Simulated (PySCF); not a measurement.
**C$_{4}$H$_{4}$F$_{3}$N: spin–spin coupling calculation**

C$_{4}$H$_{4}$F$_{3}$N, computed with PBE0/aug-pcSseg-1 indirect spin-spin coupling, non-relativistic, gas phase (PySCF 2.14.0).

The run did not end well. The geometry comes from this level: GFN2-xTB.

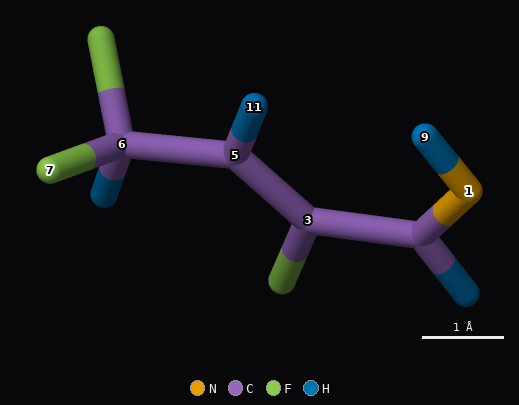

Fig. 1: The input geometry (stick view, seen at a tilt; atoms are numbered from 1 in the order of the input).

### Input
```
{"job": {"kind": "j", "xc": "PBE0", "basis": "aug-pcSseg-1", "scf": {"max_cycle": 2}}, "charge": 0, "multiplicity": 1}
N     -2.539678     0.262758     0.791394
C     -1.946411    -0.398579    -0.092831
C     -0.508661    -0.430716    -0.404259
F     -0.201474    -1.260249    -1.418035
C      0.456337     0.257593     0.204502
C      1.903650     0.170191    -0.167255
F      2.372661     1.394012    -0.518323
F      2.639828    -0.217260     0.904830
H     -1.957010     0.859501     1.375505
H     -2.552646    -1.040425    -0.725750
H      0.226552     0.928371     1.017510
H      2.108050    -0.525883    -0.993315
```

The first line tells a small driver script what to run in PySCF; the rest is the geometry in Å.

Command:
```bash
OMP_NUM_THREADS=1 python <driver script> task.json out
```

### Output
```
final grid: 112128 points
cycle   1  E = -508.3964431261  dE =  1.231e+00  |g| = 8.196e-01  |ddm| = 7.516e+00
cycle   2  E = -508.2223644617  dE =  1.741e-01  |g| = 1.308e+00  |ddm| = 2.904e+00
SCF not converged, last energy = -508.2223644617
```

### Outcome

| quantity | value |
| --- | --- |
| outcome | not converged |
| total energy | −508.222364 hartree |
| HOMO | −6.81 eV |
| LUMO | −2.57 eV |
| dipole moment | 1.99 D |
| hardware | 1 CPU thread, shared host |
| wall time | 5.8 s |
| peak memory | 0.8 GiB |

### What went wrong

Some settings of this run were drawn to be unusual or wrong. The run did not converge. At least one of its steps failed, so the values that rest on that step are not results.

Hardware: one thread of Arm Neoverse V1. The machine was shared with other jobs.
